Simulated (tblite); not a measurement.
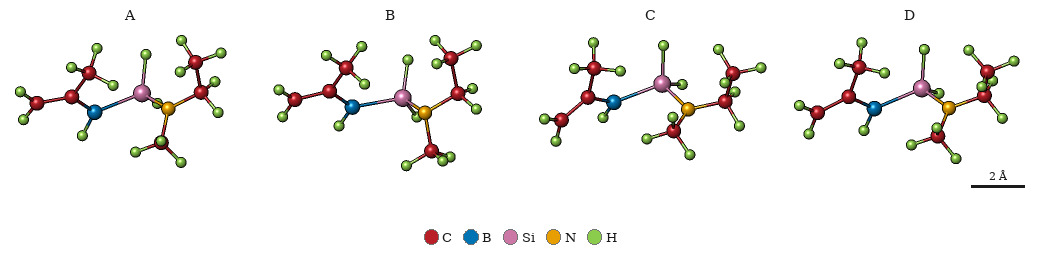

4 geometries from one relaxation of C6H16BNSi, in shuffled order. Style: ball-and-stick. Shown at a tilt.

Computed with tblite, GFN2-xTB geometry optimisation, gas phase. 

Q: Put them in the order of the run, from the start to the converged end.

A: B, A, D, C. They are steps 0, 73, 184, 282, at +0.521 eV, +0.081 eV, +0.016 eV relative to the last. Over 282 geometry steps the energy falls by 0.521 eV. An H atom moves most after the best rigid fit: 2.14 Å. By element the largest moves are H 2.14 Å, C 1.25 Å, Si 0.54 Å, N 0.48 Å, B 0.24 Å. Among the contacts that change: N–Si 1.808 → 1.730 Å, C–H 1.126 → 1.089 Å, C–N 1.470 → 1.440 Å, B–C 1.579 → 1.551 Å. Among the angles between lasting bonds that change: Si–N–C 108.6° → 123.0°, Si–N–C 111.5° → 120.1°, B–Si–H 109.3° → 117.5°. Among other motions, groups turn about B–C by about 25°.

The GFN2-xTB geometry optimisation behind this (25 atoms in its input) needed 3.7 s of wall time on one thread of Intel Xeon at 2.6 GHz, with a peak memory of 0.18 GiB. The host was shared with other jobs, which can slow a run.
